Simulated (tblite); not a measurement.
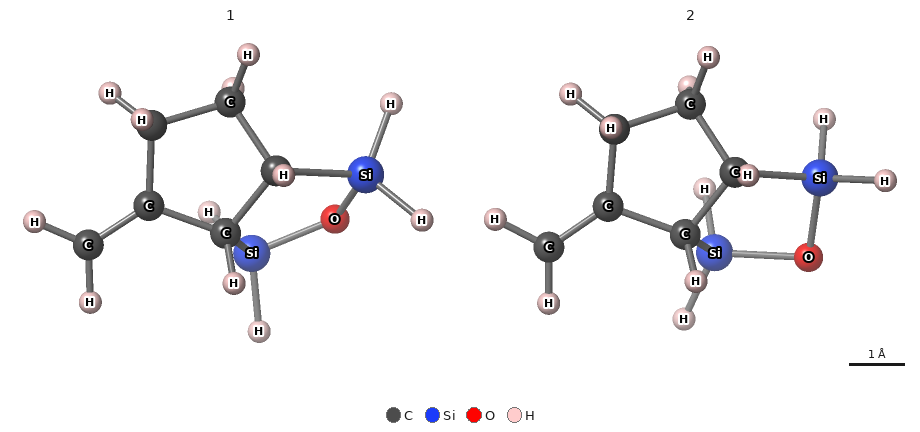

Two geometries of C6H12OSi2, drawn at one scale. One is the start of a relaxation, the other its converged end. The picture is a ball-and-stick view, seen at a tilt.

Theory: tblite 0.8.0, GFN2-xTB geometry optimisation, gas phase. 

Which geometry has the lower energy?

Structure 1 is the relaxed one. The O atom moves most after the best rigid fit: 0.82 Å. Largest moves by element: O 0.82 Å, H 0.81 Å, Si 0.14 Å, C 0.13 Å. Near-neighbour distances that change, for instance: O–Si 1.730 → 1.639 Å, C–Si 1.840 → 1.920 Å, C–Si 1.856 → 1.908 Å, C–C 1.512 → 1.544 Å. Among the angles between lasting bonds that change: Si–O–Si 98.7° → 120.5°, O–Si–H 113.3° → 106.6°, C–C–H 115.9° → 122.0°. Among other motions, torsion angles change about O–Si by about 45°, O–Si by about 45°, C–Si by about 30°. The energy falls by 21.3 kcal/mol in 93 geometry steps. Cost: 3 s on 1 thread of Intel(R) Xeon(R) Processor @ 2.50GHz (shared host).
